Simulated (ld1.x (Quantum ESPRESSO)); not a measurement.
# Run report: Tb, pseudopotential generation

- system: terbium (Tb, Z = 65), core [Kr] 4d10, reference valence 4f9 5s2 5p6 5d0 6s2 6p0, valence charge 19.
- method: TM potential, PBEsol, fully relativistic, made with ld1.x (Quantum ESPRESSO) 7.5

### Input file
```
 &input
   title='Tb', zed=65., rel=2, dft='PBESOL', iswitch=3,
   config='[Xe] 4f9 5d0 6s2 6p0', rel_dist='average',
   nld=7, rlderiv=3.85, eminld=-5.0, emaxld=5.0, deld=0.02
 /
 &inputp
   pseudotype=2, tm=.true., lloc=0,
   nlcc=.true.,
   file_pseudopw='Tb.UPF', file_wfcaegen='ae.wfc', file_wfcncgen='nc.wfc', file_beta='beta', file_chi='chi'
 /
4
5P  2  1   6.00   0.00  1.40  1.40  0.0
5D  3  2   0.00   0.00  3.55  3.55  0.0
4F  4  3   9.00   0.00  1.30  1.30  0.0
5S  1  0   2.00   0.00  1.90  1.90  0.0
 &test
   configts(1)='4f9 5s2 5p6 5d0 6s2 6p0'
 /
```

Run as:
```bash
ld1.x < Tb.in > Tb.out
```

### The program's output
```
     Program LD1 v.7.5
 classical turning point too close to mesh           4           3           3
 classical turning point too close to mesh           4           3          -4
 classical turning point too close to mesh           5           2           2
 classical turning point too close to mesh           5           2          -3
     --------------------------- All-electron run ----------------------------

     Tb
     dirac relativistic calculation

     atomic number is 65.00
     dft =PBESOL   lsd =0 sic =0 latt =0  beta=0.20 tr2=1.0E-14
     Exchange-correlation= PBESOL
                           (   1   4  10   8   0   0   0)
     mesh =1263 r(mesh) =  99.54529 a.u. xmin = -7.00 dx = 0.01250
     1 Ry =  13.60569312 eV, c = 137.03599908

     n l j   nl                  e(Ry)          e(Ha)          e(eV)
     Spin orbit split results
     1 0 0.5 1S 1( 2.00)     -3806.0970     -1903.0485    -51784.5876
     2 0 0.5 2S 1( 2.00)      -630.6198      -315.3099     -8580.0188
     2 1 0.5 2P 1( 2.00)      -599.2995      -299.6497     -8153.8846
     2 1 1.5 2P 1( 4.00)      -544.4581      -272.2290     -7407.7296
     3 0 0.5 3S 1( 2.00)      -139.8488       -69.9244     -1902.7403
     3 1 0.5 3P 1( 2.00)      -126.2333       -63.1166     -1717.4912
     3 1 1.5 3P 1( 4.00)      -114.9138       -57.4569     -1563.4813
     4 0 0.5 4S 1( 2.00)       -27.6784       -13.8392      -376.5843
     4 1 0.5 4P 1( 2.00)       -22.3468       -11.1734      -304.0437
     4 1 1.5 4P 1( 4.00)       -19.8218        -9.9109      -269.6892
     3 2 1.5 3D 1( 4.00)       -91.4536       -45.7268     -1244.2902
     3 2 2.5 3D 1( 6.00)       -88.9832       -44.4916     -1210.6788
     5 0 0.5 5S 1( 2.00)        -3.4868        -1.7434       -47.4409
     5 1 0.5 5P 1( 2.00)        -2.0549        -1.0275       -27.9586
     5 1 1.5 5P 1( 4.00)        -1.7322        -0.8661       -23.5677
     4 2 1.5 4D 1( 4.00)       -11.0438        -5.5219      -150.2583
     4 2 2.5 4D 1( 6.00)       -10.5878        -5.2939      -144.0540
     4 3 2.5 4F 1( 3.86)        -0.2580        -0.1290        -3.5099
     4 3 3.5 4F 1( 5.14)        -0.2003        -0.1001        -2.7251
     5 2 1.5 5D 1( 0.00)        -0.1057        -0.0528        -1.4376
     5 2 2.5 5D 1( 0.00)        -0.0918        -0.0459        -1.2487
     6 0 0.5 6S 1( 2.00)        -0.2737        -0.1368        -3.7237
     6 1 0.5 6P 1( 0.00)        -0.0962        -0.0481        -1.3082
     6 1 1.5 6P 1( 0.00)        -0.0804        -0.0402        -1.0935
     Averaged results
     1 0     1S 1( 2.00)     -3806.0970     -1903.0485    -51784.5876
     2 0     2S 1( 2.00)      -630.6198      -315.3099     -8580.0188
     2 1     2P 1( 6.00)      -562.7385      -281.3693     -7656.4479
     3 0     3S 1( 2.00)      -139.8488       -69.9244     -1902.7403
     3 1     3P 1( 6.00)      -118.6869       -59.3435     -1614.8179
     4 0     4S 1( 2.00)       -27.6784       -13.8392      -376.5843
     4 1     4P 1( 6.00)       -20.6635       -10.3317      -281.1407
     3 2     3D 1(10.00)       -89.9714       -44.9857     -1224.1233
     5 0     5S 1( 2.00)        -3.4868        -1.7434       -47.4409
     5 1     5P 1( 6.00)        -1.8398        -0.9199       -25.0313
     4 2     4D 1(10.00)       -10.7702        -5.3851      -146.5357
     4 3     4F 1( 9.00)        -0.2250        -0.1125        -3.0614
     5 2     5D 1( 0.00)        -0.0973        -0.0487        -1.3242
     6 0     6S 1( 2.00)        -0.2737        -0.1368        -3.7237
     6 1     6P 1( 0.00)        -0.0856        -0.0428        -1.1651

     final scf error:  4.0E-15 reached in  31 iterations

     Etot =  -23429.875181 Ry,  -11714.937591 Ha, -318779.691624 eV

     Ekin =   25626.358543 Ry,   12813.179272 Ha,  348664.370197 eV
     Encl =  -57690.765459 Ry,  -28845.382729 Ha, -784922.850864 eV
     Eh   =    9141.047919 Ry,    4570.523959 Ha,  124370.292806 eV
     Exc  =    -506.516184 Ry,    -253.258092 Ha,   -6891.503763 eV

     normalization and overlap integrals

     s(1S/1S) =  1.000000  <r> =   0.0215  <r2> =    0.0006  r(max) =   0.0136
     s(2S/2S) =  1.000000  <r> =   0.0910  <r2> =    0.0098  r(max) =   0.0772
     s(2P/2P) =  1.000000  <r> =   0.0759  <r2> =    0.0071  r(max) =   0.0586
     s(2P/2P) =  1.000000  <r> =   0.0829  <r2> =    0.0084  r(max) =   0.0648
     s(3S/3S) =  1.000000  <r> =   0.2390  <r2> =    0.0654  r(max) =   0.2205
     s(3P/3P) =  1.000000  <r> =   0.2287  <r2> =    0.0608  r(max) =   0.2071
     s(3P/3P) =  1.000000  <r> =   0.2419  <r2> =    0.0679  r(max) =   0.2205
     s(4S/4S) =  1.000000  <r> =   0.5415  <r2> =    0.3313  r(max) =   0.5031
     s(4P/4P) =  1.000000  <r> =   0.5528  <r2> =    0.3481  r(max) =   0.5095
     s(4P/4P) =  1.000000  <r> =   0.5831  <r2> =    0.3870  r(max) =   0.5356
     s(3D/3D) =  1.000000  <r> =   0.2141  <r2> =    0.0540  r(max) =   0.1739
     s(3D/3D) =  1.000000  <r> =   0.2182  <r2> =    0.0559  r(max) =   0.1783
     s(5S/5S) =  1.000000  <r> =   1.3272  <r2> =    1.9852  r(max) =   1.1772
     s(5P/5P) =  1.000000  <r> =   1.5012  <r2> =    2.5681  r(max) =   1.3010
     s(5P/5P) =  1.000000  <r> =   1.6074  <r2> =    2.9491  r(max) =   1.3677
     s(4D/4D) =  1.000000  <r> =   0.6178  <r2> =    0.4434  r(max) =   0.5423
     s(4D/4D) =  1.000000  <r> =   0.6286  <r2> =    0.4589  r(max) =   0.5491
     s(4F/4F) =  1.000000  <r> =   0.8984  <r2> =    1.1268  r(max) =   0.5561
     s(4F/4F) =  1.000000  <r> =   0.9210  <r2> =    1.2024  r(max) =   0.5561
     s(5D/5D) =  1.000000  <r> =   3.3266  <r2> =   14.1841  r(max) =   2.0920
     s(5D/5D) =  1.000000  <r> =   3.4974  <r2> =   15.7232  r(max) =   2.1449
     s(6S/6S) =  1.000000  <r> =   4.1451  <r2> =   19.5603  r(max) =   3.4925
     s(6P/6P) =  1.000000  <r> =   5.6324  <r2> =   36.6833  r(max) =   4.5980
     s(6P/6P) =  1.000000  <r> =   6.0248  <r2> =   41.9993  r(max) =   4.8945

     ------------------------ End of All-electron run ------------------------

     --------------------- Generating NC pseudopotential ---------------------

      Generating local pot.: lloc=0, matching radius rcloc =   1.9000

      Computing core charge for nlcc:

       r > 0.79 : true rho core
       r < 0.79 : rho core = a sin(br)/r    a=  46.05  b=   3.33

      Integrated core pseudo-charge :  16.74

     Fully relativistic calculation: |psi|^2

     Wfc 5P LC norm =  0.99978912 SC norm =  0.00021087 missing  0.00000000

     Wfc 5P LC norm =  0.99981524 SC norm =  0.00018473 missing  0.00000002

     Wfc 5D LC norm =  0.99995148 SC norm =  0.00004849 missing  0.00000003

     Wfc 5D LC norm =  0.99995600 SC norm =  0.00004195 missing  0.00000205

     Wfc 4F LC norm =  0.99946358 SC norm =  0.00053642 missing  0.00000000

     Wfc 4F LC norm =  0.99947730 SC norm =  0.00052265 missing  0.00000005

      Wfc   5P  rcut= 1.385  Using Troullier-Martins method

      Wfc   5P  rcut= 1.385  Using Troullier-Martins method

      Wfc   5D  rcut= 3.581  Using Troullier-Martins method

      Wfc   5D  rcut= 3.581  Using Troullier-Martins method

      Wfc   4F  rcut= 1.285  Using Troullier-Martins method

      Wfc   4F  rcut= 1.285  Using Troullier-Martins method

     ------------------- End of pseudopotential generation -------------------

 classical turning point too close to mesh           4           3           3
 classical turning point too close to mesh           4           3          -4
 classical turning point too close to mesh           5           2           2
 classical turning point too close to mesh           5           2          -3
     --------------------------- All-electron run ----------------------------

     Tb
     dirac relativistic calculation

     atomic number is 65.00
     dft =PBESOL   lsd =0 sic =0 latt =0  beta=0.20 tr2=1.0E-14
     Exchange-correlation= PBESOL
                           (   1   4  10   8   0   0   0)
     mesh =1263 r(mesh) =  99.54529 a.u. xmin = -7.00 dx = 0.01250
     1 Ry =  13.60569312 eV, c = 137.03599908

     n l j   nl                  e(Ry)          e(Ha)          e(eV)
     Spin orbit split results
     1 0 0.5 1S 1( 2.00)     -3806.0970     -1903.0485    -51784.5876
     2 0 0.5 2S 1( 2.00)      -630.6198      -315.3099     -8580.0188
     2 1 0.5 2P 1( 2.00)      -599.2995      -299.6497     -8153.8846
     2 1 1.5 2P 1( 4.00)      -544.4581      -272.2290     -7407.7296
     3 0 0.5 3S 1( 2.00)      -139.8488       -69.9244     -1902.7403
     3 1 0.5 3P 1( 2.00)      -126.2333       -63.1166     -1717.4912
     3 1 1.5 3P 1( 4.00)      -114.9138       -57.4569     -1563.4813
     4 0 0.5 4S 1( 2.00)       -27.6784       -13.8392      -376.5843
     4 1 0.5 4P 1( 2.00)       -22.3468       -11.1734      -304.0437
     4 1 1.5 4P 1( 4.00)       -19.8218        -9.9109      -269.6892
     3 2 1.5 3D 1( 4.00)       -91.4536       -45.7268     -1244.2902
     3 2 2.5 3D 1( 6.00)       -88.9832       -44.4916     -1210.6788
     5 0 0.5 5S 1( 2.00)        -3.4868        -1.7434       -47.4409
     5 1 0.5 5P 1( 2.00)        -2.0549        -1.0275       -27.9586
     5 1 1.5 5P 1( 4.00)        -1.7322        -0.8661       -23.5677
     4 2 1.5 4D 1( 4.00)       -11.0438        -5.5219      -150.2583
     4 2 2.5 4D 1( 6.00)       -10.5878        -5.2939      -144.0540
     4 3 2.5 4F 1( 3.86)        -0.2580        -0.1290        -3.5099
     4 3 3.5 4F 1( 5.14)        -0.2003        -0.1001        -2.7251
     5 2 1.5 5D 1( 0.00)        -0.1057        -0.0528        -1.4376
     5 2 2.5 5D 1( 0.00)        -0.0918        -0.0459        -1.2487
     6 0 0.5 6S 1( 2.00)        -0.2737        -0.1368        -3.7237
     6 1 0.5 6P 1( 0.00)        -0.0962        -0.0481        -1.3082
     6 1 1.5 6P 1( 0.00)        -0.0804        -0.0402        -1.0935
     Averaged results
     1 0     1S 1( 2.00)     -3806.0970     -1903.0485    -51784.5876
     2 0     2S 1( 2.00)      -630.6198      -315.3099     -8580.0188
     2 1     2P 1( 6.00)      -562.7385      -281.3693     -7656.4479
     3 0     3S 1( 2.00)      -139.8488       -69.9244     -1902.7403
     3 1     3P 1( 6.00)      -118.6869       -59.3435     -1614.8179
     4 0     4S 1( 2.00)       -27.6784       -13.8392      -376.5843
     4 1     4P 1( 6.00)       -20.6635       -10.3317      -281.1407
     3 2     3D 1(10.00)       -89.9714       -44.9857     -1224.1233
     5 0     5S 1( 2.00)        -3.4868        -1.7434       -47.4409
     5 1     5P 1( 6.00)        -1.8398        -0.9199       -25.0313
     4 2     4D 1(10.00)       -10.7702        -5.3851      -146.5357
     4 3     4F 1( 9.00)        -0.2250        -0.1125        -3.0614
     5 2     5D 1( 0.00)        -0.0973        -0.0487        -1.3242
     6 0     6S 1( 2.00)        -0.2737        -0.1368        -3.7237
     6 1     6P 1( 0.00)        -0.0856        -0.0428        -1.1651

     final scf error:  4.0E-15 reached in  31 iterations

     Etot =  -23429.875181 Ry,  -11714.937591 Ha, -318779.691624 eV

     Ekin =   25626.358543 Ry,   12813.179272 Ha,  348664.370197 eV
     Encl =  -57690.765459 Ry,  -28845.382729 Ha, -784922.850864 eV
     Eh   =    9141.047919 Ry,    4570.523959 Ha,  124370.292806 eV
     Exc  =    -506.516184 Ry,    -253.258092 Ha,   -6891.503763 eV

     normalization and overlap integrals

     s(1S/1S) =  1.000000  <r> =   0.0215  <r2> =    0.0006  r(max) =   0.0136
     s(2S/2S) =  1.000000  <r> =   0.0910  <r2> =    0.0098  r(max) =   0.0772
     s(2P/2P) =  1.000000  <r> =   0.0759  <r2> =    0.0071  r(max) =   0.0586
     s(2P/2P) =  1.000000  <r> =   0.0829  <r2> =    0.0084  r(max) =   0.0648
     s(3S/3S) =  1.000000  <r> =   0.2390  <r2> =    0.0654  r(max) =   0.2205
     s(3P/3P) =  1.000000  <r> =   0.2287  <r2> =    0.0608  r(max) =   0.2071
     s(3P/3P) =  1.000000  <r> =   0.2419  <r2> =    0.0679  r(max) =   0.2205
     s(4S/4S) =  1.000000  <r> =   0.5415  <r2> =    0.3313  r(max) =   0.5031
     s(4P/4P) =  1.000000  <r> =   0.5528  <r2> =    0.3481  r(max) =   0.5095
     s(4P/4P) =  1.000000  <r> =   0.5831  <r2> =    0.3870  r(max) =   0.5356
     s(3D/3D) =  1.000000  <r> =   0.2141  <r2> =    0.0540  r(max) =   0.1739
     s(3D/3D) =  1.000000  <r> =   0.2182  <r2> =    0.0559  r(max) =   0.1783
     s(5S/5S) =  1.000000  <r> =   1.3272  <r2> =    1.9852  r(max) =   1.1772
     s(5P/5P) =  1.000000  <r> =   1.5012  <r2> =    2.5681  r(max) =   1.3010
     s(5P/5P) =  1.000000  <r> =   1.6074  <r2> =    2.9491  r(max) =   1.3677
     s(4D/4D) =  1.000000  <r> =   0.6178  <r2> =    0.4434  r(max) =   0.5423
     s(4D/4D) =  1.000000  <r> =   0.6286  <r2> =    0.4589  r(max) =   0.5491
     s(4F/4F) =  1.000000  <r> =   0.8984  <r2> =    1.1268  r(max) =   0.5561
     s(4F/4F) =  1.000000  <r> =   0.9210  <r2> =    1.2024  r(max) =   0.5561
     s(5D/5D) =  1.000000  <r> =   3.3266  <r2> =   14.1841  r(max) =   2.0920
     s(5D/5D) =  1.000000  <r> =   3.4974  <r2> =   15.7232  r(max) =   2.1449
     s(6S/6S) =  1.000000  <r> =   4.1451  <r2> =   19.5603  r(max) =   3.4925
     s(6P/6P) =  1.000000  <r> =   5.6324  <r2> =   36.6833  r(max) =   4.5980
     s(6P/6P) =  1.000000  <r> =   6.0248  <r2> =   41.9993  r(max) =   4.8945

     ------------------------ End of All-electron run ------------------------

     Computing logarithmic derivative in   3.83582

       Warning: n=4, l=3 expected 0 nodes, found 1
       Setting wfc to zero for this iteration
       (This warning will only be printed once per wavefunction)

       Warning: n=1, l=0 expected 0 nodes, found 1
       Setting wfc to zero for this iteration
       (This warning will only be printed once per wavefunction)

       Warning: n=2, l=1 expected 0 nodes, found 1
       Setting wfc to zero for this iteration
       (This warning will only be printed once per wavefunction)

       Warning: n=2, l=0 expected 1 nodes, found 0
       Setting wfc to zero for this iteration
       (This warning will only be printed once per wavefunction)

 %%%%%%%%%%%%%%%%%%%%%%%%%%%%%%%%%%%%%%%%%%%%%%%%%%%%%%%%%%%%%%%%%%%%%%%%%%%%%%
     Error in routine run_pseudo (1):
     Errors in PS-KS equation
 %%%%%%%%%%%%%%%%%%%%%%%%%%%%%%%%%%%%%%%%%%%%%%%%%%%%%%%%%%%%%%%%%%%%%%%%%%%%%%

     stopping ...
```

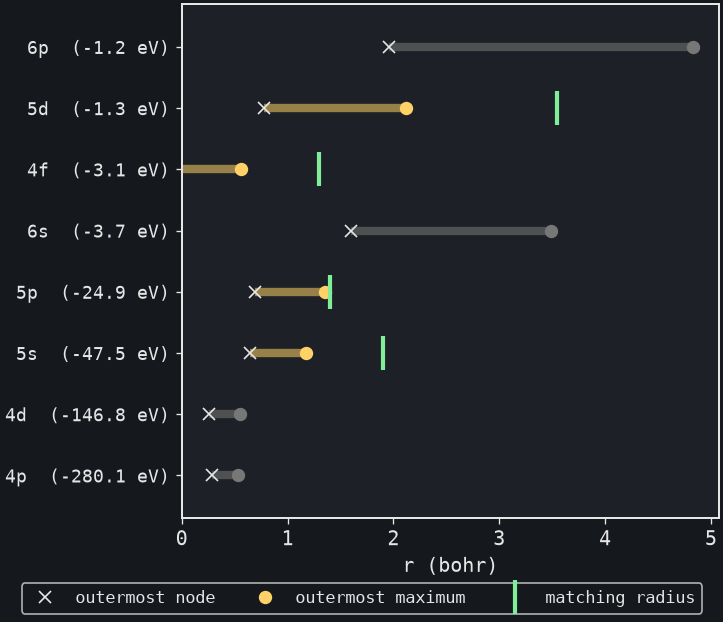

Outer shells of the all-electron reference atom: each bar runs from the outermost node (or the nucleus) to the outermost maximum of u(r); the tick is the radius chosen for the pseudo-wave. Shells without a tick have no pseudo-wave of their own. Levels, nodes and maxima are from ld1.x, scalar-relativistic.

- Radii against the shells: 5s: 1.90 bohr, outside the maximum; 5p: 1.40 bohr, outside the maximum; 4f: 1.30 bohr, outside the maximum; 5d: 3.55 bohr, outside the maximum.

### What the run reported

| quantity | value |
| --- | --- |
| outcome | ended with an error |
| hardware | 1 CPU thread, shared host |
| wall time | 0.93 s |

### Diagnosis

The generator stopped with the message “run_pseudo: Errors in PS-KS equation”. In words: the pseudo-atom solver did not find the valence states with the expected number of nodes, which is the usual sign of a ghost state.
